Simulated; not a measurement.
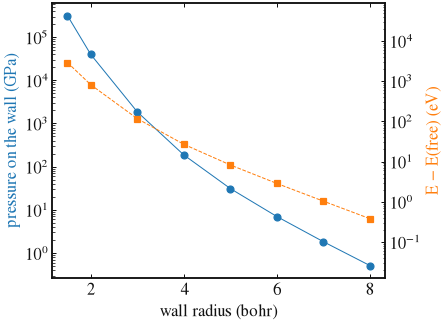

System: atomic curium (Cm), configuration [Rn] 5f7 6d1 7s2 (high spin). It is put inside a hard spherical wall of varying radius. All numbers are computed, not measured: scalar-relativistic Kohn-Sham, PBEsol, spin-polarised, spherical densities, finite nucleus (the in-house radial solver). The plot shows the pressure on the wall (left axis) and the energy above the free species (right axis).

Question: Read the pressure and the energy cost of confinement.

Answer: The pressure grows from 0.51 GPa at 8 bohr through 31 GPa at 5 bohr to 310000 GPa at 1.5 bohr, and the energy above the free species from 0.378 eV through 8.19 eV to 2882 eV. The pressure is −dE/dV with V = 4πR³/3.

Time and hardware: 9 timed runs behind this needed 0.45 to 0.76 s of wall time each (median 0.57 s), on one thread of Intel Xeon Platinum 8259CL. The hosts were shared, so the times are rough.
